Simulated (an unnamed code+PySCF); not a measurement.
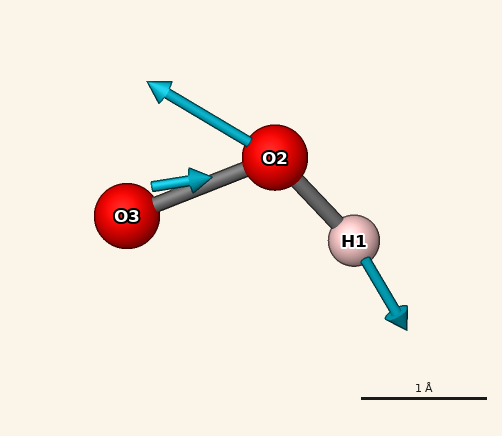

(Drawn from a calculation with the unnamed code+PySCF.)

Arrows show the forces on the atoms, 0.8 Å of arrow for 1 eV/Å; forces under a tenth of the largest aren't drawn. State: neutral, doublet. Level of theory: U-MP2 (2 frozen)/cc-pVTZ (unnamed code).

**On which atom is the force largest, and how large is it?**

On O2: 1.22 eV/Å.

**Which bond do the forces act along most?**

H1–O2, now 0.954 Å: the forces push its atoms apart, so a first step downhill lengthens it.

List the force components in the frame of the picture (x right, y up, z towards the viewer), in eV/Å.

```json
{"atom": "H1", "Fx": "0.42", "Fy": "−0.72", "Fz": "−0.31"}
{"atom": "O2", "Fx": "−1.04", "Fy": "0.62", "Fz": "0.20"}
{"atom": "O3", "Fx": "0.62", "Fy": "0.10", "Fz": "0.12"}
```
